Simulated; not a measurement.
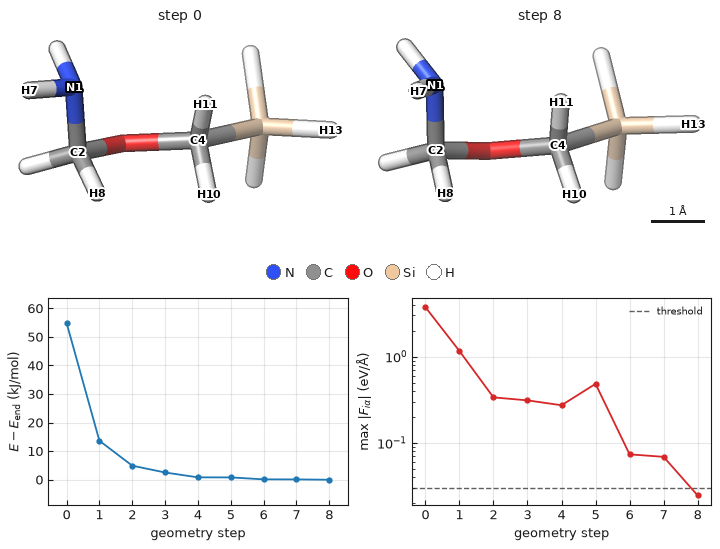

First and last geometry of a relaxation of C₂H₉NOSi (coarse preliminary run), with the history of the run. Style: stick. Shown from a free direction.

The start comes from a force field.

Level of theory: RKS PBE-D4/def2-SVP. Set-up: force threshold 0.03 eV/Å; at most 200 steps.

### Did the run converge, and what did it change?

It converged. The largest move after the best rigid fit is that of an H atom, 0.58 Å. Largest moves by element: H 0.58 Å, O 0.19 Å, C 0.17 Å, N 0.14 Å, Si 0.05 Å. Some distances before and after: C–Si 1.826 → 1.901 Å, C–H 1.053 → 1.119 Å, C–O 1.481 → 1.422 Å, H–Si 1.449 → 1.507 Å. Bond angles that change, for instance: O–C–Si 118.8° → 108.0°, H–N–H 100.5° → 108.9°, O–C–H 103.2° → 111.3°. Among other motions, groups turn about C–N by about 40°. The energy falls by 54.9 kJ/mol in 8 geometry steps. The largest force component goes from 3.7 to 0.025 eV/Å.

The run behind this (14 atoms in its input) took 13 s of wall time on 4 threads of Arm Neoverse V2. The command was `dft run in.yaml --threads 4 --pin off --events-out ev --progress --plain --max-ram 10444MiB`. The host was shared, and the program was a development build.
